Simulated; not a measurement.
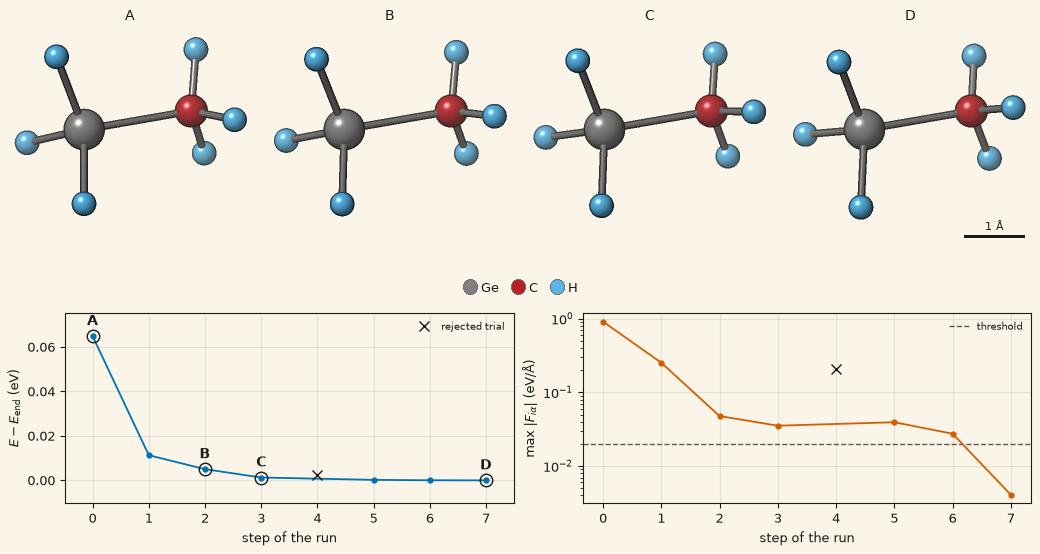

Frames of a relaxation of CH6Ge, marked on the history of the run. Style: ball-and-stick. Shown at a tilt.

The run prepares the start of a later molecular dynamics calculation, from a guessed geometry.

Theory: RKS BHLYP-D4/def2-mTZVP. (no spin polarisation; force threshold 0.02 eV/Å; at most 40 steps)

What happens along the run?

Answer. The largest moves after the best rigid fit, 0.21 Å, are those of H atoms. Largest moves by element: H 0.21 Å, Ge 0.01 Å. C stays in place. Some distances before and after: C–H 1.110 → 1.083 Å, Ge–H 1.549 → 1.533 Å, C–Ge 1.960 → 1.955 Å. Over 6 accepted moves (7 points after the start) the energy falls by 0.065 eV. Largest force component: 0.91 eV/Å at the start, 0.0041 eV/Å at the end. The line search rejected the trial step at point 4 of the run, counted from 0. The run took 17 s on 1 thread of Arm Neoverse V2, with other jobs on the host, peak memory 0.14 GiB. From step 0 to 2: H atoms move most (0.07 Å), energy −0.060 eV. From step 2 to 3: H atoms move most (0.08 Å), energy −0.004 eV. From step 3 to 7: H atoms move most (0.07 Å), energy −0.001 eV.

```json
{"step": "0", "E − E(0), eV": "0.0000", "largest force component, eV/Å": "0.9115", "note": ""}
{"step": "1", "E − E(0), eV": "-0.0536", "largest force component, eV/Å": "0.2523", "note": ""}
{"step": "2", "E − E(0), eV": "-0.0599", "largest force component, eV/Å": "0.0477", "note": ""}
{"step": "3", "E − E(0), eV": "-0.0636", "largest force component, eV/Å": "0.0353", "note": ""}
{"step": "4", "E − E(0), eV": "-0.0626", "largest force component, eV/Å": "0.2055", "note": "rejected"}
{"step": "5", "E − E(0), eV": "-0.0647", "largest force component, eV/Å": "0.0394", "note": ""}
{"step": "6", "E − E(0), eV": "-0.0649", "largest force component, eV/Å": "0.0275", "note": ""}
{"step": "7", "E − E(0), eV": "-0.0649", "largest force component, eV/Å": "0.0041", "note": ""}
```
